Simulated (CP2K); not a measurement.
# NEXAFS of hexafluoroethane from linear-response TDDFT

Wanted: line positions and strengths at the F K edge of hexafluoroethane.

Program: CP2K 2026.2. Level of theory: linear-response TDDFT with core-valence separation, all-electron GAPW. Results are calculated unless marked as measured.

## (1) The starting structure

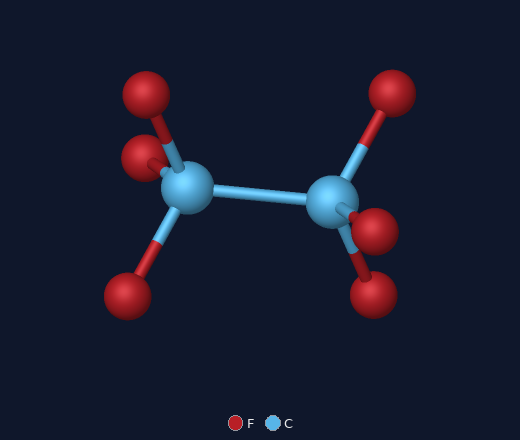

The cell as given, from a free direction (fluorine red, carbon blue).

Bond lengths: F1–C2 1.357 Å, C2–F3 1.357 Å, C2–F4 1.357 Å, C2–C5 1.530 Å, C5–F6 1.357 Å, C5–F7 1.357 Å, C5–F8 1.357 Å. Angles: F1–C2–F3 106.8°, F1–C2–F4 106.8°, F1–C2–C5 112.0°, F3–C2–F4 106.8°, F3–C2–C5 112.0°, F4–C2–C5 112.0°, C2–C5–F6 112.0°, C2–C5–F7 112.0°, C2–C5–F8 112.0°, F6–C5–F7 106.8°, F6–C5–F8 106.8°, F7–C5–F8 106.8°.

## (2) Geometry

The start structure is a rough guess, built from the bonding pattern.

Contents of run.inp:

```
&GLOBAL
  PROJECT mol
  RUN_TYPE GEO_OPT
  PRINT_LEVEL LOW
  PREFERRED_DIAG_LIBRARY SCALAPACK
&END GLOBAL
&MOTION
  &GEO_OPT
    OPTIMIZER BFGS
    MAX_ITER 60
    MAX_FORCE 6.0E-4
    MAX_DR 6.0E-3
    RMS_DR 3.0E-3
  &END GEO_OPT
&END MOTION
&FORCE_EVAL
  &DFT
    BASIS_SET_FILE_NAME BASIS_MOLOPT_UZH
    POTENTIAL_FILE_NAME POTENTIAL_UZH
    CHARGE 0
    &MGRID
      CUTOFF 320
      REL_CUTOFF 40
    &END MGRID
    &SCF
      EPS_SCF 1.0E-6
      MAX_SCF 60
    &END SCF
    &XC
      &XC_FUNCTIONAL PBE
      &END XC_FUNCTIONAL
    &END XC
  &END DFT
  &SUBSYS
    &CELL
      ABC 10 10 10
      PERIODIC XYZ
    &END CELL
    &TOPOLOGY
      &CENTER_COORDINATES
      &END CENTER_COORDINATES
    &END TOPOLOGY
    &COORD
      F     1.428700   -0.298300   -1.036900
      C     0.752500   -0.069100    0.117600
      F     1.285800    1.050400    0.669800
      F     1.044000   -1.097300    0.954600
      C    -0.752500    0.069100   -0.117600
      F    -1.044000    1.097300   -0.954500
      F    -1.285800   -1.050400   -0.669800
      F    -1.428700    0.298300    1.036900
    &END COORD
    &KIND F
      BASIS_SET TZV2P-MOLOPT-PBE-GTH-q7
      POTENTIAL GTH-PBE-q7
    &END KIND
    &KIND C
      BASIS_SET TZV2P-MOLOPT-PBE-GTH-q4
      POTENTIAL GTH-PBE-q4
    &END KIND
  &END SUBSYS
&END FORCE_EVAL
```

Run with:

```bash
$ OMP_NUM_THREADS=2 cp2k.psmp -i run.inp -o run.out
```

Numbers of over 12 decimals in the logs are rounded to 6 here.

The program printed:

```text
 [... set-up and first SCF ...]
    11 DIIS/Diag.  0.28E-05    0.4     0.00000079      -156.8433417609 -4.51E-10
  *** SCF run converged in    11 steps ***
  Electronic density on regular grids:        -49.9999998920        0.0000001080
  Core density on regular grids:               49.9999999988       -0.0000000012
  Total charge density on r-space grids:        0.0000001068
  Total charge density g-space grids:           0.0000001068
  Overlap energy of the core charge distribution:               1.9017e-08
[...]
Total charge density on r-space grids:        0.0000000409
  Total charge density g-space grids:           0.0000000409
  Overlap energy of the core charge distribution:               1.51426e-08
  Self energy of the core charge distribution:               -412.783109
  Core Hamiltonian energy:                                    116.824029
  Hartree energy:                                             170.506482
  Exchange-correlation energy:                                -31.394754
  Total energy:                                              -156.847352
 ENERGY| Total FORCE_EVAL ( QS ) energy [hartree]           -156.847352
```

Run time: 3.8 min. Hardware: 2 threads of Arm Neoverse V2, shared host; peak memory 0.6 GiB; 7 min of CPU time.

The optimisation converged. Bond lengths (Å): F1–C2 1.352, C2–F3 1.354, C2–F4 1.353, C2–C5 1.568, C5–F6 1.357, C5–F7 1.353, C5–F8 1.349.

## (3) F K edge, PBEh(45%), aug-cc-pVDZ

One atom of each bonding pattern is excited: F1 (bonded to C), counted 6 times.

Contents of run.inp:

```
&GLOBAL
  PROJECT mol
  RUN_TYPE ENERGY
  PRINT_LEVEL LOW
  PREFERRED_DIAG_LIBRARY SCALAPACK
&END GLOBAL
&FORCE_EVAL
  &DFT
    BASIS_SET_FILE_NAME EMSL_BASIS_SETS
    POTENTIAL_FILE_NAME POTENTIAL
    AUTO_BASIS RI_XAS MEDIUM
    CHARGE 0
    &MGRID
      CUTOFF 300
      REL_CUTOFF 50
      NGRIDS 5
    &END MGRID
    &QS
      METHOD GAPW
    &END QS
    &POISSON
      PERIODIC NONE
      PSOLVER WAVELET
    &END POISSON
    &SCF
      SCF_GUESS ATOMIC
      EPS_SCF 1.0E-07
      MAX_SCF 60
    &END SCF
    &XC
      &XC_FUNCTIONAL
        &HYB_GGA_XC_PBEH
          _BETA 0.45
        &END HYB_GGA_XC_PBEH
      &END XC_FUNCTIONAL
      &HF
        FRACTION 0.45
        &MEMORY
          MAX_MEMORY 3600
        &END MEMORY
      &END HF
    &END XC
    &XAS_TDP
      &DONOR_STATES
        DEFINE_EXCITED BY_INDEX
        ATOM_LIST 1
        STATE_TYPES 1s
        N_SEARCH 8
        LOCALIZE
      &END DONOR_STATES
      TAMM_DANCOFF T
      N_EXCITED 30
      GRID F 150 200
      &KERNEL
        RI_REGION 3
        &XC_FUNCTIONAL
          &HYB_GGA_XC_PBEH
            _BETA 0.45
          &END HYB_GGA_XC_PBEH
        &END XC_FUNCTIONAL
        &EXACT_EXCHANGE
          FRACTION 0.45
        &END EXACT_EXCHANGE
      &END KERNEL
    &END XAS_TDP
    &LOCALIZE
    &END LOCALIZE
  &END DFT
  &SUBSYS
    &CELL
      ABC 11 11 11
      PERIODIC NONE
    &END CELL
    &TOPOLOGY
      &CENTER_COORDINATES
      &END CENTER_COORDINATES
    &END TOPOLOGY
    &COORD
      F     1.421683   -0.303968   -1.030365
      C     0.769024   -0.075234    0.131873
      F     1.237293    1.058599    0.705782
      F     1.023297   -1.111649    0.963661
      C    -0.768519    0.073474   -0.136161
      F    -1.008252    1.106943   -0.982095
      F    -1.259693   -1.066586   -0.674908
      F    -1.414833    0.318421    1.022214
    &END COORD
    &KIND F
      BASIS_SET aug-cc-pVDZ
      POTENTIAL ALL
    &END KIND
    &KIND C
      BASIS_SET aug-cc-pVDZ
      POTENTIAL ALL
    &END KIND
  &END SUBSYS
&END FORCE_EVAL
```

The program printed:

```text
[banner, memory and clock lines left out]
 [... set-up lines ...]
 [... banner ...]
 TOTAL NUMBERS AND MAXIMUM NUMBERS
  Total number of            - Atomic kinds:                                   2
                             - Atoms:                                          8
                             - Shell sets:                                    64
                             - Shells:                                        72
                             - Primitive Cartesian functions:                136
                             - Cartesian basis functions:                    200
                             - Spherical basis functions:                    184
  Maximum angular momentum of the orbital basis functions:                     2
 SCF PARAMETERS         Density guess:                                    ATOMIC
                        max_scf:                                              60
                        max_scf_history:                                       0
                        max_diis:                                              4
                        eps_scf:                                        1.00E-07
                        eps_scf_history:                                0.00E+00
                        eps_diis:                                       1.00E-01
                        eps_eigval:                                     1.00E-05
                        level_shift [a.u.]:                             0.000000
                        Mixing method:                           DIRECT_P_MIXING
                        No outer SCF
 Extrapolation method: initial_guess
 Number of electrons:                                                         66
 Number of occupied orbitals:                                                 33
 Number of molecular orbitals:                                                33
 Number of orbital functions:                                                184
 Number of independent orbital functions:                                    184
 SCF WAVEFUNCTION OPTIMIZATION
  Step     Update method      Time    Convergence         Total energy    Change
     1 P_Mix/Diag. 0.40E+00   10.1     0.45522595      -676.1144714159 -6.76E+02
     2 P_Mix/Diag. 0.40E+00    1.8     0.25371697      -675.4029208743  7.12E-01
     3 P_Mix/Diag. 0.40E+00    1.7     0.16082586      -675.0709412893  3.32E-01
     4 P_Mix/Diag. 0.40E+00    1.7     0.10581146      -674.9098342472  1.61E-01
     5 P_Mix/Diag. 0.40E+00    1.7     0.07014822      -674.8274052737  8.24E-02
     6 DIIS/Diag.  0.54E-02    1.6     0.05548016      -674.7832690138  4.41E-02
     7 DIIS/Diag.  0.47E-03    1.6     0.00033186      -674.7251236327  5.81E-02
     8 DIIS/Diag.  0.19E-03    1.6     0.00047123      -674.7251248595 -1.23E-06
     9 DIIS/Diag.  0.22E-03    1.6     0.00028700      -674.7251249836 -1.24E-07
    10 DIIS/Diag.  0.25E-04    1.7     0.00002515      -674.7251251707 -1.87E-07
    11 DIIS/Diag.  0.37E-05    1.6     0.00000183      -674.7251251738 -3.12E-09
    12 DIIS/Diag.  0.12E-05    1.6     0.00000062      -674.7251251739 -4.88E-11
    13 DIIS/Diag.  0.12E-05    1.6     0.00000030      -674.7251251739 -1.59E-12
    14 DIIS/Diag.  0.10E-06    1.6     0.00000003      -674.7251251739 -1.36E-12
  *** SCF run converged in    14 steps ***
  Electronic density on regular grids:        -43.8695546494       22.1304453506
  Core density on regular grids:               66.0000000000        0.0000000000
  Hard and soft densities (Lebedev):         -199.4224399979     -177.2920022839
  Total Rho_soft + Rho1_hard - Rho1_soft      -65.9999923634
  Total charge density (r-space):               0.0000076366
  Total Rho_soft + Rho0_soft (g-space):         0.0000067715
  Overlap energy of the core charge distribution:               8.95674e-08
  Self energy of the core charge distribution:               -685.605831
  Core Hamiltonian energy:                                    -43.467860
  Hartree energy:                                              90.254884
  Exchange-correlation energy:                                -14.297588
  Hartree-Fock Exchange energy:                               -31.783325
  GAPW| Exc from hard and soft atomic rho1:                   -26.843525
  GAPW| local Eh = 1 center integrals:                         37.018120
  Total energy:                                              -674.725125
  !===========================================================================!
  !                              XAS TDP                                      !
  !    Starting TDDFPT driven X-rays absorption spectroscopy calculations     !
  !===========================================================================!
  # Create and initialize the XAS_TDP environment
 LOCALIZE| The spread relative to a set of orbitals is computed
 LOCALIZE| Orbitals to be localized: Those with index between          1 and        8
 LOCALIZE| Spread defined by the Berry phase operator
 LOCALIZE| Optimal unitary transformation generated by Jacobi algorithm
  XAS_TDP| Reference calculation: Restricted Closed-Shell Kohn-Sham
  XAS_TDP| Tamm-Dancoff Approximation (TDA): On
  XAS_TDP| Transition Dipole Representation: VELOCITY
  XAS_TDP| EPS_PGF_XAS: 1.0E-05 (= EPS_PGF_ORB)
  XAS_TDP| EPS_FILTER: 1.0E-10
  XAS_TDP| Radial Grid(s) Info: Kind,  na,  nr
                                   F, 150, 200
  XAS_TDP| RI Region's Radius:  3.00 Ang
  XAS_TDP| XC Kernel Functional(s) used for the kernel:
 [... set-up lines ...]
  XAS_TDP| Exact Exchange Kernel: Yes
  EXACT_EXCHANGE| Scale: 0.450
  EXACT_EXCHANGE| Potential : Coulomb
  EXACT_EXCHANGE| EPS_SCREENING: 1.0E-08
  XAS_TDP| Overlap matrix occupation:  1.00
  # Localizing core orbitals for better identification
    Spread Functional     sum_in -w_i ln(|z_in|^2)    sum_in w_i(1-|z_in|^2)
                          sum_in w_i(1-|z_in|^2)/n
    Initial Spread (Berry) :                 5.2364385469        4.8271905698
                                             0.6033988212
    Localization by iterative Jacobi rotation
    Localization  for spin   1 converged in      3 iterations
    Spread Functional     sum_in -w_i ln(|z_in|^2)    sum_in w_i(1-|z_in|^2)
                          sum_in w_i(1-|z_in|^2)/n
    Total Spread (Berry) :                   0.4472367594        0.4467836822
                                             0.0558479603
  # Diagonalize localized MOs wrt the KS matrix in the subspace of each excited
    atom for better donor state identification.
  # Assign the relevant subset of the    8  lowest energy MOs to excited atoms
                    Associated    Associated        Distance to   MO spread (Ang^2)
  Spin  MO index    atom index     atom kind    MO center (Ang)   -w_i ln(|z_ij|^2)
     1         2             1             F          7.893E-05           1.170E-02
  # Integrating the xc kernel on the atomic grids ...
      Excited atom, natoms in RI_REGION:
                 1                    7
  # Computing the RI 3-center Coulomb integrals ...
  # Computing the RI 3-center Exchange integrals for batch    1(/   1) of 1 atoms of kind: F
  # Start of calculations for donor state of type 1s for atom   1 of kind F
    The following localized MO(s) have been associated with the donor state(s)
    based on the overlap with the components of a minimal STO basis:
                                             Spin   MO index     overlap(sum)
                                                1          2          0.99781
    The next best overlap for spin 1 is 0.00000 for MO with index    1
    Mulliken population analysis retricted to the associated MO(s) yields:
                                                  Spin  MO index     charge
                                                     1         2      0.998
    Calculations done:
    First singlet XAS excitation energy (eV):                684.372692
  !===========================================================================!
  !     End of TDDFPT driven X-rays absorption spectroscopy calculations      !
  !===========================================================================!
 ENERGY| Total FORCE_EVAL ( QS ) energy [hartree]           -674.725125
```

Run time: 38 s. Hardware: 2 threads; peak memory 1.7 GiB; 67 s of CPU time.

184 basis functions. The leading line of an atom is its first one with 35 % of the strongest within 2.5 eV of its lowest line over the strength cut. The first lines with a strength over 0.0015, states within 0.01 eV together:

```tsv
atom	energy (eV)	states	strength, one atom
F1 (bonded to C), 6 alike	684.37	1	0.0377
	686.33	1	0.0082
	686.42	1	0.0050
	687.15	1	0.0107
	688.72	1	0.0019
	688.93	1	0.0037
	689.84	1	0.0027
```

On this uncorrected scale the thresholds (GW2X ionisation energy less its shift, from the run below) lie at F1 687.9 eV; lines above them are discretised continuum.

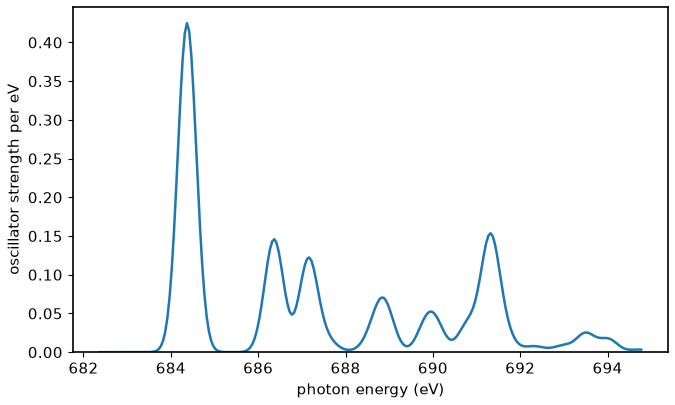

The F K spectrum of all atoms, Gaussian full width 0.5 eV.

## (4) GW2X correction, F K edge

Changed: GW2X switched on. The orbitals of the earlier run with this functional and basis are copied in, so most of the SCF is skipped.

run.inp, as its differences from that of step 3:

```diff
@@ -25,3 +25,3 @@
     &SCF
-      SCF_GUESS ATOMIC
+      SCF_GUESS RESTART
       EPS_SCF 1.0E-07
@@ -64,2 +64,4 @@
       &END KERNEL
+      &GW2X
+      &END GW2X
     &END XAS_TDP
```

The program printed:

```text
 [... SCF ...]
 Total energy:                                              -674.725125
 [...]
  # Start of calculations for donor state of type 1s for atom   1 of kind F
    The following localized MO(s) have been associated with the donor state(s)
    based on the overlap with the components of a minimal STO basis:
                                             Spin   MO index     overlap(sum)
                                                1          2          0.99781
    The next best overlap for spin 1 is 0.00000 for MO with index    1
    Mulliken population analysis retricted to the associated MO(s) yields:
                                                  Spin  MO index     charge
                                                     1         2      0.998
    - GW2X correction for donor MO with spin  1 and MO index    2:
                             iteration                convergence (eV)
                                     1                       19.628257
                                     2                        3.956220
                                     3                        0.064137
                                     4                        0.000015
      Final GW2X shift for this donor MO (eV):   6.645001
    Calculations done:
    First singlet XAS excitation energy (eV):                691.017694
    Ionization potentials for XPS (GW2X):                    694.580241
  !===========================================================================!
  !     End of TDDFPT driven X-rays absorption spectroscopy calculations      !
  !===========================================================================!
 ENERGY| Total FORCE_EVAL ( QS ) energy [hartree]           -672.430299
```

Run time: 18 s. Hardware: 2 threads; peak memory 1.7 GiB.

The closing ENERGY line (-672.430 Ha) differs from the SCF total energy (-674.725 Ha); it is printed after the GW2X step and isn't used here.

Against PBEh(45%) in aug-cc-pVDZ, the leading line moves by +6.65 eV, to 691.02 eV.

```tsv
atom	GW2X shift (eV)	core ionisation energy (eV)	leading line (eV)	term value (eV)
F1	6.65	694.58	691.02	3.56
```

## (5) Another functional, F K edge

Changed: functional from PBEh(45%) to PBEh(60%).

run.inp, as its differences from that of step 3:

```diff
@@ -32,3 +32,3 @@
         &HYB_GGA_XC_PBEH
-          _BETA 0.45
+          _BETA 0.60
         &END HYB_GGA_XC_PBEH
@@ -36,3 +36,3 @@
       &HF
-        FRACTION 0.45
+        FRACTION 0.6
         &MEMORY
@@ -57,3 +57,3 @@
           &HYB_GGA_XC_PBEH
-            _BETA 0.45
+            _BETA 0.60
           &END HYB_GGA_XC_PBEH
@@ -61,3 +61,3 @@
         &EXACT_EXCHANGE
-          FRACTION 0.45
+          FRACTION 0.6
         &END EXACT_EXCHANGE
```

The program printed:

```text
 [... SCF ...]
 Total energy:                                              -674.732808
 [...]
  # Start of calculations for donor state of type 1s for atom   1 of kind F
    The following localized MO(s) have been associated with the donor state(s)
    based on the overlap with the components of a minimal STO basis:
                                             Spin   MO index     overlap(sum)
                                                1          2          0.99803
    The next best overlap for spin 1 is 0.00000 for MO with index    1
    Mulliken population analysis retricted to the associated MO(s) yields:
                                                  Spin  MO index     charge
                                                     1         2      0.998
    Calculations done:
    First singlet XAS excitation energy (eV):                690.751177
  !===========================================================================!
  !     End of TDDFPT driven X-rays absorption spectroscopy calculations      !
  !===========================================================================!
 ENERGY| Total FORCE_EVAL ( QS ) energy [hartree]           -674.732808
```

The job ended after 37 s (2 threads; peak memory 1.6 GiB).

Against PBEh(45%) in aug-cc-pVDZ, the leading line moves by +6.38 eV, to 690.75 eV; the strength of F1's goes from 0.0377 to 0.0471. The next line of F1 over the strength cut lies 3.32 eV higher, against 1.96.

[end of part 1 of 2]

[Banner, clock and machine lines of the logs are left out without a mark of their own.]

[Logs are printed without paths, hosts, clocks, repeated set-up lines and the standing remarks that a program may print on its own settings, such as how far it seeks lower states.]

[Hosts, paths, dates, database ids (printed as entryN), source tags and the programs' standing remarks are cut or masked in the printed files.]
